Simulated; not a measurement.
# Scatterers in a linear Rh chain

Which defect blocks the current most, and in which spin?

Main program and level: unnamed code; DFT PBE, plane waves, PAW; relaxation of a chain's period, in the first sound run; inputs show where later runs differ.

### 1. The starting structure

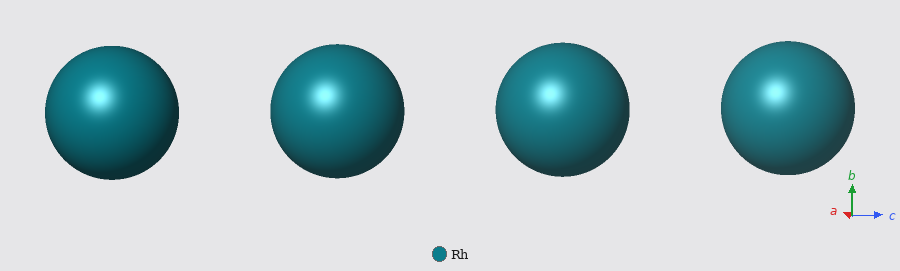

Start, viewed from the side, with the c axis across the page; rhodium blue. 1×1×3 cells are drawn. Some periodic images of atoms are drawn too.

The cell holds 1 atom: 1 Rh. Cell: a = 7.500 Å, b = 7.500 Å, c = 2.641 Å, α = 90.0°, β = 90.0°, γ = 90.0°. Vacuum lies along a and b. The structure's axis is c.

### 2. The relaxed wire

Band widths follow the bond lengths, so the chain is relaxed first. The atoms and the third cell vector are free; the box across stays fixed as vacuum. Moments are seeded so that a magnetic state can form if it lies lower. A Fermi-Dirac smearing is set since the result may be a metal. The pressure printed is a third of the stress's trace over the whole box, vacuum included; only the stress along the axis is relaxed.

The input, input.yaml:

```yaml
crystal:
  lattice:
    - [7.5, 0.0, 0.0]
    - [0.0, 7.5, 0.0]
    - [0.0, 0.0, 2.6412]
  atoms:
    - { symbol: Rh, position: [0.5, 0.5, 0.0], spin: 1.0 }
magnetization:
  spin_polarized: true
kpoints:
  mp_grid: { grid: [1, 1, 31] }
scf:
  occupations: { method: fermi_dirac, width: 0.05 }
hamiltonian:
  xc: pbe
relax:
  cell: { fix: [a, b, alpha, beta, gamma] }
  max_steps: 60
```

Command:

```bash
> dft run input.yaml --threads 4 --pin off --max-ram 8192MiB --backend cpu --events-out ev --progress --plain --runs-dir out
```

Numbers of over 12 decimals in the logs are rounded to 6 here.

The log of the run:

```text
Engine: dft, x86_64-unknown-linux-gnu
Pseudopotentials: kind: paw
Pseudopotential: Rh, paw, valence charge 17, recommended cutoff 420 eV (normal), Rh.paw
Functional definition: PBE
  parameter kappa = 0.804
  parameter beta = 0.066725
  exchange = pbe_x(kappa = kappa, mu = beta*pi^2/3)
  correlation = pbe_c(beta = beta)
Crystal: 1 atoms, lattice volume = 148.567 Å³
Basis set: ecut = 420 eV, 2929 PW (Γ), exchange–correlation on 108×108×36 points (8 copies of the dense FFT grid, shifted against one another)
Bands: 13, of which v1, the nominal top of the filled ones, is band 9 counted from 1 (8 counted from 0)
Symmetry: 16 space group operations
Space group: P4/mmm (ITA 123), of the structure as read, at distance tolerance 5.3e-5 Å
Magnetic group: BNS 123.339 (UNI 999), of the structure as read, at distance tolerance 5.3e-5 Å
k-points: 16 of 31
Non-local potential: Rh, projectors of the file, l = 0: 3, l = 1: 2, l = 2: 2, l = 3: 1
PAW form: soft (Blöchl's): semilocal exchange-correlation on the pseudo side does not see the compensation charge
PAW one-centre angular grid: Rh, 590 points (default); XC on 64 Gauss nodes
Initial density: superposition of atomic densities (neutral atoms: chi_scale 0, normalization atom)
Starting moments: Σ|m| = 1 μB on 1 of 1 site
Initial wavefunctions: pseudopotential atomic-orbital guess
Functional: x = pbe(κ = 0.804, μ = 0.219515), c = pbe(β = 0.066725)
iter 1 solved again at ethr=7.98e-4 eV; its pass at ethr=3.10e-3 eV (dr2=1.36e-1 eV) is discarded
SCF iter   1: F=—  HF=-6399.010812 eV  |F-HF|=—  |Δ(HF+E_count)|=         —  Δρ=9.69e-3 (↑9.69e-3 ↓8.00e-3)  dr2=1.39e-1  dr2_m=2.20e-2  M=1.138 μB ∫|m|=1.138 μB  β_m=0.30  ethr=7.98e-4  ⟨swp⟩=1.0  Hψ=2787  notcnv=0
Mixer restart at iter 1: flushing history
preconditioner: auto → LDOS  [metal: Δε(μ)=0.020 eV  Ē_g=5.316 eV  σ=0.050 eV  W_gap=0.10  n_scr=20 (ndim 8)  ℏωp=9.1 eV  f_vac=0.687  D(μ)=5.94/eV (n_scr^D=54)]
spin=Collinear: LDOS preconditioning applied to the charge; magnetization (m = ρ↑ − ρ↓) channel mixes plain (no charge-response kernel on spin).
SCF iter   2: F=—  HF=-6399.129232 eV  |F-HF|=—  |Δ(HF+E_count)|=         —  Δρ=1.59e-2 (↑1.36e-2 ↓1.59e-2)  dr2=4.35e-2  dr2_m=2.88e-1  M=1.825 μB ∫|m|=1.825 μB  β_m=0.30  ethr=7.98e-4  ⟨swp⟩=2.0  Hψ=470  notcnv=0
Mixer restart at iter 2: flushing history
SCF iter   3: F=—  HF=-6399.110667 eV  |F-HF|=—  |Δ(HF+E_count)|=   1.86e-2  Δρ=1.18e-2 (↑1.05e-2 ↓1.18e-2)  dr2=1.95e-2  dr2_m=1.65e-1  M=1.874 μB ∫|m|=1.874 μB  β_m=0.65  ethr=2.56e-4  ⟨swp⟩=2.0  Hψ=493  notcnv=0
SCF iter   4: F=—  HF=-6399.104614 eV  |F-HF|=—  |Δ(HF+E_count)|=   6.05e-3  Δρ=9.88e-4 (↑9.88e-4 ↓7.52e-4)  dr2=5.03e-4  dr2_m=9.02e-4  M=1.965 μB ∫|m|=1.966 μB  β_m=0.65  ethr=1.14e-4  ⟨swp⟩=2.1  Hψ=756  notcnv=0
SCF iter   5: F=—  HF=-6399.104836 eV  |F-HF|=—  |Δ(HF+E_count)|=   2.22e-4  Δρ=4.01e-4 (↑2.48e-4 ↓4.01e-4)  dr2=2.51e-4  dr2_m=1.07e-4  M=1.965 μB ∫|m|=1.965 μB  β_m=0.83  ethr=2.96e-6  ⟨swp⟩=2.7  Hψ=844  notcnv=0
SCF iter   6: F=—  HF=-6399.105079 eV  |F-HF|=—  |Δ(HF+E_count)|=   2.43e-4  Δρ=1.96e-4 (↑1.06e-4 ↓1.96e-4)  dr2=2.92e-5  dr2_m=2.23e-5  M=1.967 μB ∫|m|=1.968 μB  β_m=0.88  ethr=1.48e-6  ⟨swp⟩=2.0  Hψ=676  notcnv=0
SCF iter   7: F=—  HF=-6399.105087 eV  |F-HF|=—  |Δ(HF+E_count)|=   8.06e-6  Δρ=1.22e-4 (↑1.69e-5 ↓1.22e-4)  dr2=4.49e-6  dr2_m=5.80e-6  M=1.968 μB ∫|m|=1.969 μB  β_m=0.94  ethr=1.72e-7  ⟨swp⟩=2.0  Hψ=771  notcnv=0
SCF iter   8: F=—  HF=-6399.105104 eV  |F-HF|=—  |Δ(HF+E_count)|=   1.67e-5  Δρ=1.40e-4 (↑1.44e-5 ↓1.40e-4)  dr2=6.17e-6  dr2_m=7.22e-6  M=1.968 μB ∫|m|=1.968 μB  β_m=0.94  ethr=2.64e-8  ⟨swp⟩=2.1  Hψ=796  notcnv=0
SCF iter   9: F=—  HF=-6399.105115 eV  |F-HF|=—  |Δ(HF+E_count)|=   1.15e-5  Δρ=1.44e-4 (↑1.12e-5 ↓1.44e-4)  dr2=4.80e-6  dr2_m=7.88e-6  M=1.968 μB ∫|m|=1.968 μB  β_m=0.97  ethr=2.64e-8  ⟨swp⟩=2.0  Hψ=672  notcnv=0
SCF iter  10: F=-6399.105140 eV  HF=-6399.105136 eV  |F-HF|=4.32e-6  |Δ(HF+E_count)|=   2.05e-5  Δρ=1.56e-4 (↑9.30e-6 ↓1.56e-4)  dr2=5.08e-6  dr2_m=9.22e-6  M=1.968 μB ∫|m|=1.969 μB  β_m=0.99  ethr=2.64e-8  ⟨swp⟩=2.2  Hψ=699  notcnv=0
SCF iter  11: F=-6399.105189 eV  HF=-6399.105183 eV  |F-HF|=6.17e-6  |Δ(HF+E_count)|=   4.71e-5  Δρ=1.82e-4 (↑1.17e-5 ↓1.82e-4)  dr2=6.99e-6  dr2_m=1.26e-5  M=1.968 μB ∫|m|=1.969 μB  β_m=0.97  ethr=2.64e-8  ⟨swp⟩=2.4  Hψ=774  notcnv=0
SCF iter  12: F=-6399.105309 eV  HF=-6399.105300 eV  |F-HF|=9.59e-6  |Δ(HF+E_count)|=   1.17e-4  Δρ=2.32e-4 (↑1.46e-5 ↓2.32e-4)  dr2=1.17e-5  dr2_m=2.05e-5  M=1.968 μB ∫|m|=1.969 μB  β_m=0.96  ethr=2.64e-8  ⟨swp⟩=3.2  Hψ=903  notcnv=0
SCF iter  13: F=-6399.105633 eV  HF=-6399.105614 eV  |F-HF|=1.87e-5  |Δ(HF+E_count)|=   3.14e-4  Δρ=3.26e-4 (↑1.97e-5 ↓3.26e-4)  dr2=2.43e-5  dr2_m=4.04e-5  M=1.968 μB ∫|m|=1.969 μB  β_m=0.43  ethr=2.64e-8  ⟨swp⟩=3.0  Hψ=986  notcnv=0
SCF iter  14: F=-6399.105237 eV  HF=-6399.105231 eV  |F-HF|=5.69e-6  |Δ(HF+E_count)|=   3.83e-4  Δρ=2.16e-4 (↑2.90e-5 ↓2.16e-4)  dr2=1.50e-5  dr2_m=1.72e-5  M=1.968 μB ∫|m|=1.969 μB  β_m=1.00  ethr=2.64e-8  ⟨swp⟩=3.0  Hψ=1076  notcnv=0  recentre
SCF iter  15: F=-6399.106290 eV  HF=-6399.106266 eV  |F-HF|=2.39e-5  |Δ(HF+E_count)|=   1.03e-3  Δρ=3.56e-4 (↑2.93e-5 ↓3.56e-4)  dr2=3.14e-5  dr2_m=4.98e-5  M=1.969 μB ∫|m|=1.970 μB  β_m=1.00  ethr=2.64e-8  ⟨swp⟩=3.8  Hψ=1245  notcnv=0
SCF iter  16: F=-6399.105237 eV  HF=-6399.105231 eV  |F-HF|=6.26e-6  |Δ(HF+E_count)|=   1.04e-3  Δρ=2.37e-4 (↑4.43e-6 ↓2.37e-4)  dr2=1.47e-5  dr2_m=1.93e-5  M=1.969 μB ∫|m|=1.969 μB  β_m=1.00  ethr=2.64e-8  ⟨swp⟩=3.8  Hψ=1232  notcnv=0  recentre
SCF iter  17: F=-6399.106275 eV  HF=-6399.106058 eV  |F-HF|=2.17e-4  |Δ(HF+E_count)|=   8.28e-4  Δρ=1.21e-3 (↑3.43e-5 ↓1.21e-3)  dr2=4.18e-4  dr2_m=4.79e-4  M=1.973 μB ∫|m|=1.975 μB  β_m=0.61  ethr=2.64e-8  ⟨swp⟩=4.5  Hψ=1446  notcnv=0
SCF iter  18: F=-6399.106703 eV  HF=-6399.106702 eV  |F-HF|=1.49e-6  |Δ(HF+E_count)|=   6.43e-4  Δρ=9.57e-5 (↑1.81e-5 ↓9.57e-5)  dr2=2.88e-6  dr2_m=2.58e-6  M=1.971 μB ∫|m|=1.972 μB  β_m=0.80  ethr=2.64e-8  ⟨swp⟩=3.0  Hψ=1078  notcnv=0
SCF iter  19: F=-6399.106548 eV  HF=-6399.106533 eV  |F-HF|=1.58e-5  |Δ(HF+E_count)|=   1.69e-4  Δρ=3.20e-4 (↑7.90e-6 ↓3.20e-4)  dr2=2.45e-5  dr2_m=3.50e-5  M=1.970 μB ∫|m|=1.971 μB  β_m=0.80  ethr=1.70e-8  ⟨swp⟩=3.0  Hψ=933  notcnv=0  recentre
SCF iter  20: F=-6399.106699 eV  HF=-6399.106698 eV  |F-HF|=1.44e-6  |Δ(HF+E_count)|=   1.65e-4  Δρ=9.47e-5 (↑2.70e-6 ↓9.47e-5)  dr2=2.19e-6  dr2_m=3.08e-6  M=1.971 μB ∫|m|=1.972 μB  β_m=0.90  ethr=1.70e-8  ⟨swp⟩=3.0  Hψ=933  notcnv=0
[...]
SCF iter  11: F=-6399.552890 eV  HF=-6399.552890 eV  |F-HF|=3.64e-12  |Δ(HF+E_count)|=  6.26e-10  Δρ=3.58e-7 (↑1.61e-8 ↓3.58e-7)  dr2=3.92e-11  dr2_m=3.81e-11  M=0.372 μB ∫|m|=0.372 μB  ethr=2.13e-12  ⟨swp⟩=1.0  Hψ=1251  notcnv=0
SCF 3 converged in 11 iterations: F = -6399.552890 eV  dr2 = 3.92e-11
relax step   3: F+E_penalty+E_count = -6399.55289047 eV  Δ(F+E_penalty+E_count) = -2.424e-1 eV  max|allowed force component| = 0.000e0 eV/Å  Δτ_max = 0.0000 Å  P = -1.568 GPa  Ω = 134.082 Å³  energy of the carried Pulay correction = +9.222e-4 eV  fix = [a, b, alpha, beta, gamma]  reactions: a -0.151, b -0.151 GPa  (11 SCF iters, dr2 threshold 1.00e-7 eV, accepted)
[...]
relax step   4: F+E_penalty+E_count = -6399.67403206 eV  Δ(F+E_penalty+E_count) = -1.211e-1 eV  max|allowed force component| = 0.000e0 eV/Å  Δτ_max = 0.0000 Å  P = -0.258 GPa  Ω = 126.840 Å³  energy of the carried Pulay correction = +1.409e-3 eV  fix = [a, b, alpha, beta, gamma]  reactions: a -0.155, b -0.155 GPa  (10 SCF iters, dr2 threshold 1.00e-7 eV, accepted)
[...]
relax step   5: F+E_penalty+E_count = -6399.67481758 eV  Δ(F+E_penalty+E_count) = -7.855e-4 eV  max|allowed force component| = 0.000e0 eV/Å  Δτ_max = 0.0000 Å  P = -0.037 GPa  Ω = 125.985 Å³  energy of the carried Pulay correction = +1.468e-3 eV  fix = [a, b, alpha, beta, gamma]  reactions: a -0.156, b -0.156 GPa  (9 SCF iters, dr2 threshold 1.00e-7 eV, accepted)
[...]
relax step   6: F+E_penalty+E_count = -6399.67495658 eV  Δ(F+E_penalty+E_count) = -1.390e-4 eV  max|allowed force component| = 0.000e0 eV/Å  Δτ_max = 0.0000 Å  P = -0.103 GPa  Ω = 126.232 Å³  energy of the carried Pulay correction = +1.451e-3 eV  fix = [a, b, alpha, beta, gamma]  reactions: a -0.156, b -0.156 GPa  (7 SCF iters, dr2 threshold 1.00e-7 eV, accepted)
Basis set: ecut = 420 eV, 2463 PW (Γ), exchange–correlation on 108×108×30 points (8 copies of the dense FFT grid, shifted against one another)
Initial wavefunctions: pseudopotential atomic-orbital guess (no wavefunctions were taken with the density)
iter 1 solved again at ethr=5.51e-7 eV; its pass at ethr=3.10e-3 eV (dr2=9.36e-5 eV) is discarded
SCF iter   1: F=—  HF=-6399.671912 eV  |F-HF|=—  |Δ(HF+E_count)|=         —  Δρ=2.17e-4 (↑1.94e-4 ↓2.17e-4)  dr2=3.86e-5  dr2_m=8.03e-7  M=0.358 μB ∫|m|=0.359 μB  β_m=0.65  ethr=5.51e-7  ⟨swp⟩=2.9  Hψ=3371  notcnv=0
preconditioner: auto → LDOS  [metal: Δε(μ)=0.056 eV  Ē_g=6.752 eV  σ=0.050 eV  W_gap=0.27  n_scr=8 (ndim 8)  ℏωp=9.9 eV  f_vac=0.703  D(μ)=3.37/eV (n_scr^D=20)]
spin=Collinear: LDOS preconditioning applied to the charge; magnetization (m = ρ↑ − ρ↓) channel mixes plain (no charge-response kernel on spin).
SCF iter   2: F=—  HF=-6399.671919 eV  |F-HF|=—  |Δ(HF+E_count)|=   6.75e-6  Δρ=7.34e-5 (↑5.86e-5 ↓7.34e-5)  dr2=3.01e-6  dr2_m=2.17e-6  M=0.360 μB ∫|m|=0.360 μB  β_m=0.46  ethr=2.27e-7  ⟨swp⟩=2.7  Hψ=681  notcnv=0
SCF iter   3: F=—  HF=-6399.671921 eV  |F-HF|=—  |Δ(HF+E_count)|=   2.76e-6  Δρ=4.57e-5 (↑4.19e-5 ↓4.57e-5)  dr2=1.05e-6  dr2_m=1.12e-6  M=0.360 μB ∫|m|=0.360 μB  β_m=0.73  ethr=1.77e-8  ⟨swp⟩=1.7  Hψ=502  notcnv=0
SCF iter   4: F=—  HF=-6399.671924 eV  |F-HF|=—  |Δ(HF+E_count)|=   2.82e-6  Δρ=2.26e-5 (↑9.03e-6 ↓2.26e-5)  dr2=1.71e-7  dr2_m=2.31e-7  M=0.361 μB ∫|m|=0.361 μB  β_m=0.87  ethr=6.20e-9  ⟨swp⟩=2.1  Hψ=652  notcnv=0
SCF iter   5: F=—  HF=-6399.671924 eV  |F-HF|=—  |Δ(HF+E_count)|=   1.34e-7  Δρ=7.83e-6 (↑5.42e-6 ↓7.83e-6)  dr2=4.06e-8  dr2_m=3.00e-8  M=0.361 μB ∫|m|=0.361 μB  β_m=0.81  ethr=1.01e-9  ⟨swp⟩=2.0  Hψ=659  notcnv=0
SCF iter   6: F=—  HF=-6399.671924 eV  |F-HF|=—  |Δ(HF+E_count)|=   2.86e-8  Δρ=1.22e-6 (↑1.22e-6 ↓7.05e-7)  dr2=1.51e-9  dr2_m=5.67e-10  M=0.361 μB ∫|m|=0.362 μB  β_m=0.88  ethr=2.39e-10  ⟨swp⟩=2.2  Hψ=669  notcnv=0
SCF iter   7: F=—  HF=-6399.671924 eV  |F-HF|=—  |Δ(HF+E_count)|=   1.90e-9  Δρ=5.39e-7 (↑2.04e-7 ↓5.39e-7)  dr2=2.92e-10  dr2_m=5.85e-11  M=0.362 μB ∫|m|=0.362 μB  β_m=0.93  ethr=8.90e-12  ⟨swp⟩=2.1  Hψ=652  notcnv=0
SCF iter   8: F=—  HF=-6399.671925 eV  |F-HF|=—  |Δ(HF+E_count)|=   3.11e-7  Δρ=1.42e-7 (↑1.42e-7 ↓1.30e-7)  dr2=1.99e-11  dr2_m=3.46e-12  M=0.362 μB ∫|m|=0.362 μB  β_m=0.88  ethr=1.72e-12  ⟨swp⟩=2.7  Hψ=697  notcnv=0
SCF iter   9: F=—  HF=-6399.671925 eV  |F-HF|=—  |Δ(HF+E_count)|=  3.27e-11  Δρ=6.25e-8 (↑3.54e-8 ↓6.25e-8)  dr2=2.23e-12  dr2_m=1.31e-12  M=0.362 μB ∫|m|=0.362 μB  β_m=0.94  ethr=1.00e-12  ⟨swp⟩=1.0  Hψ=416  notcnv=0
SCF iter  10: F=-6399.671925 eV  HF=-6399.671925 eV  |F-HF|=0.00e0  |Δ(HF+E_count)|=  6.37e-12  Δρ=1.61e-8 (↑1.61e-8 ↓1.36e-8)  dr2=3.84e-13  dr2_m=2.96e-14  M=0.362 μB ∫|m|=0.362 μB  ethr=1.00e-12  ⟨swp⟩=3.9  Hψ=1620  notcnv=0
SCF 7 converged in 10 iterations: F = -6399.671925 eV  dr2 = 3.84e-13
relax step   7: F+E_penalty+E_count = -6399.67192478 eV  Δ(F+E_penalty+E_count) = +3.032e-3 eV  max|allowed force component| = 0.000e0 eV/Å  Δτ_max = 0.0000 Å  P = -0.102 GPa  Ω = 126.232 Å³  fix = [a, b, alpha, beta, gamma]  reactions: a -0.154, b -0.154 GPa  stress off target by 2.77e-3 GPa on what of the cell is left free  SCF on the basis re-selected at this cell (its energy is not comparable with the rows above)  (10 SCF iters)
basis re-selected at this cell: Δ(F+E_penalty+E_count) = +3.032e-3 eV, ΔP = +0.001 GPa vs the last step (what re-selecting the basis moved, of the pressure what is left beyond the Pulay correction that the steps carried, after the strain that the cell walked since its last selection, with what the two solves' SCF thresholds leave and, on support functions, any second-order correction that the steps lacked; it is no measure of the basis error at this ecutwfc). The dense FFT grid was sized anew with the basis: this SCF ran on 54×54×15 points, the steps before it on 54×54×18, so part of this shift can come from that change (see relax.cell in the input reference). [rest of the remark cut]
SCF converged after 10 iterations
Magnetization: 0.3615 μB (8.6808 up, 8.3192 down)
Absolute magnetization: 0.3616 μB (∫|ρ↑−ρ↓|, with the PAW one-centre terms)
Spin contamination: 0.0008 ħ² per cell (⟨S²⟩ above its minimum at these occupations)
Per-site moments (μB) at R_I (Å): [(0.267525, 0.925701)]
Free energy (F): -6399.671925 eV
Harris-Foulkes:  -6399.671925 eV  (|F-HF|=0.00e0)
Internal energy: -6399.645950 eV  (E = F + TS)
E sigma→0 (E₀):  -6399.658937 eV
Entropy (-TS):   -0.025975 eV (-25.975 meV/atom)
Fermi energy:    -2.323841 eV
--- Per-component energies (eV) ---
  E_band       = -485.833059
  E_kinetic    = 573.208937
  E_local      = -5364.914039  (includes V_loc(G=0)·N_el)
  E_nonlocal   = 360.735359
  E_hartree    = 2246.995495
  E_xc         = -218.334365
  E_vxc        = -273.492484  (∫ρ·V_xc dr)
  E_paw        = -3589.599321  (= ΣΔE_a)
  E_vpaw       = -275.362766  (= ΣTr[D̂ρ^β])
  E_aug_tail   = 0.000906  (compensation charges beyond the density's cutoff)
  E_ewald      = -407.738922
  E_smearing   = -0.025975  (= −TS)
  E_closure    = 0.000000  (closes the sum)
  Σ components = -6399.671925   (vs F -6399.671925, Δ=0.00e0)
--- Forces (eV/Å), atoms counted from 1 ---
  atom   1  Rh     0.00000000     0.00000000     0.00000000
  max |Σ_I F_I| component: 2.02e-28 eV/Å
--- Stress (GPa, compression-positive) ---
       -0.154314       0.000000       0.000000
        0.000000      -0.154314       0.000000
        0.000000       0.000000       0.002767
  P = ⅓ Tr σ = -0.1020 GPa (-1.020 kbar)
--- Relaxed structure (6 steps of the walk, 6 accepted, 1 SCFs on fresh bases) ---
  F+E_penalty+E_count = -6399.67192478 eV   max|allowed force component| = 0.000e0 eV/Å   (the final SCF, on the basis selected at the relaxed cell)
  cell:  # Å, volume = 126.2320 Å³
    - [7.5, 0.0, 0.0]
    - [0.0, 7.5, 0.0]
    - [0.0, 0.0, 2.244124]
  atoms:
    - { symbol: Rh, position: [0.5, 0.5, 0.0] }
```

Elapsed: 16 s, on 4 threads of Intel Xeon Platinum 8259CL at 2.50GHz (Skylake/Cascade Lake), shared host; peak memory 0.49 GiB; 47 s of CPU time.

Step by step:

```csv
step,energy less that of the first step (eV),largest force component (eV/Å),pressure (GPa),volume (Å³)
1,0.0000,0.0000,-1.44,148.57
2,-0.2038,0.0000,-2.04,141.32
3,-0.4462,0.0000,-1.57,134.08
4,-0.5673,0.0000,-0.26,126.84
5,-0.5681,0.0000,-0.04,125.98
6,-0.5683,0.0000,-0.10,126.23
7*,-0.5652,0.0000,-0.10,126.23
```

Relaxation steps marked * repeat the geometry before them on a plane-wave basis chosen anew for their cell, so energy and pressure can jump there.

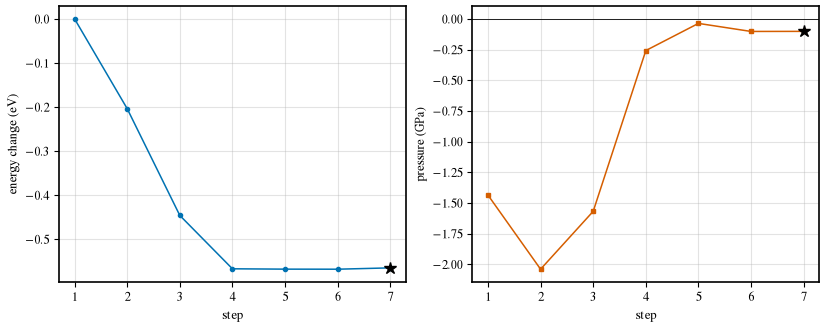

Energy and pressure along the relaxation. Stars mark steps on a basis chosen anew.

```csv
cell as run,before,after,change
c (Å),2.641,2.244,-15.0 %
```

The relaxed structure:

```cif
data_structure
_symmetry_space_group_name_H-M 'P 1'
_symmetry_Int_Tables_number 1
_cell_length_a 7.5000
_cell_length_b 7.5000
_cell_length_c 2.2441
_cell_angle_alpha 90.000
_cell_angle_beta 90.000
_cell_angle_gamma 90.000
_cell_volume 126.23
loop_
_atom_site_label
_atom_site_type_symbol
_atom_site_fract_x
_atom_site_fract_y
_atom_site_fract_z
_atom_site_occupancy
Rh1 Rh 0.50000 0.50000 0.00000 1
```

This step gave:

| Item | Value |
| --- | --- |
| energy at zero smearing | -6399.6589 eV |
| total moment | 0.3615 μB |
| absolute moment | 0.3616 μB |
| cell length along the wire | 2.244 Å |

Site moment by atom:

```csv
atom,site moment (μB)
Rh1,0.268
```

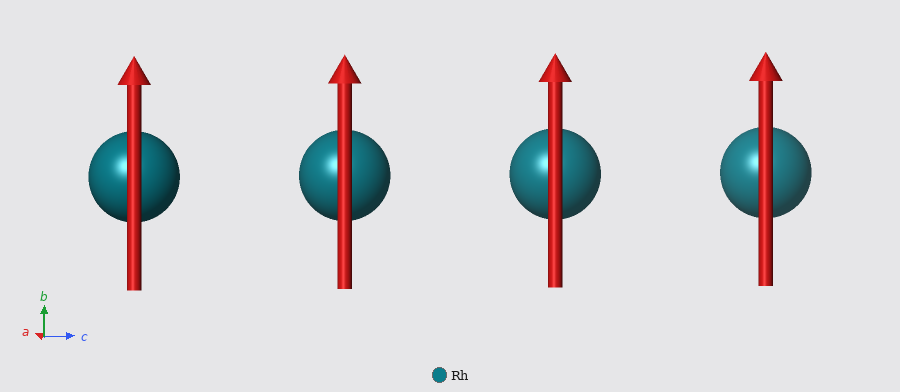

Site moment as arrows, the longest 0.268 μB. Up and down stand for the sign. Arrows give size and sign along the axis of quantisation, drawn up and down the page. 1×1×3 cells are drawn. Some periodic images of atoms are drawn too.

The cell's length comes to 2.244 Å with an absolute moment of 0.36 μB a cell. That is -15 % against the start, more than a small adjustment.

(Part 1 of 7 ends here.)

[Logs are printed without paths, hosts, clocks, repeated set-up lines and the standing remarks that a program may print on its own settings, such as how far it seeks lower states.]

[Hosts, paths, dates, database ids (printed as entryN), source tags and the programs' standing remarks are cut or masked in the printed files.]
